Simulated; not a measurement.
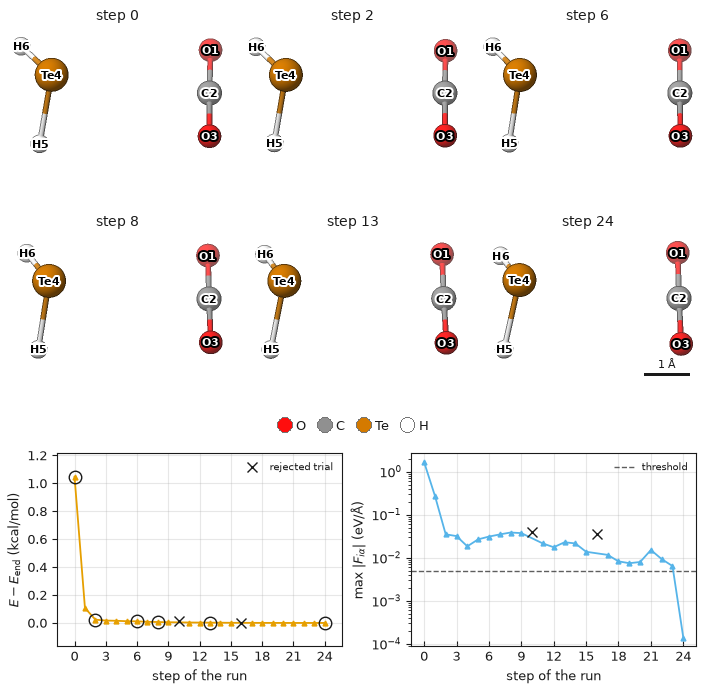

Frames of a relaxation of CH$_{2}$O$_{2}$Te, marked on the history of the run. Style: ball-and-stick. Shown at a tilt.

Computed with RKS PBE0-D4/def2-TZVP. (force threshold 0.005 eV/Å; at most 200 steps)

### Describe the path.

The atom that moves furthest after the best rigid fit is H6 (0.25 Å). By element the largest moves are H 0.25 Å, O 0.15 Å, Te 0.05 Å, C 0.02 Å. Near-neighbour distances that change, for instance: Te4–H5 1.679 → 1.655 Å, C2–O3 1.175 → 1.157 Å, O1–C2 1.174 → 1.157 Å. The energy falls by 1.05 kcal/mol in 22 accepted moves (24 points after the start). Largest force component: 1.6 eV/Å at the start, 0.00014 eV/Å at the end. The line search rejected the trial steps at points 10, 16 of the run, counted from 0. From step 0 to 2: O3 moves most (0.02 Å), energy −1.02 kcal/mol. From step 2 to 6: H6 moves most (0.04 Å), energy −0.01 kcal/mol. From step 6 to 8: H6 moves most (0.10 Å), energy 0.00 kcal/mol. From step 8 to 13: H6 moves most (0.07 Å), energy 0.00 kcal/mol. From step 13 to 24: H5 moves most (0.07 Å), energy 0.00 kcal/mol.

Limits of the set-up: the start holds two separate molecules, 3.7 Å apart at their closest, whose relative position is a soft coordinate.

Run time: the PBE0-D4/def2-TZVP relaxation behind this (6 atoms in its input) took 33 s (wall time) on 4 threads of Arm Neoverse V2. The command was `dft run in.yaml --threads 4 --pin off --events-out ev --progress --plain --max-ram 9574MiB`. The host was shared with other jobs. The program was a development build.
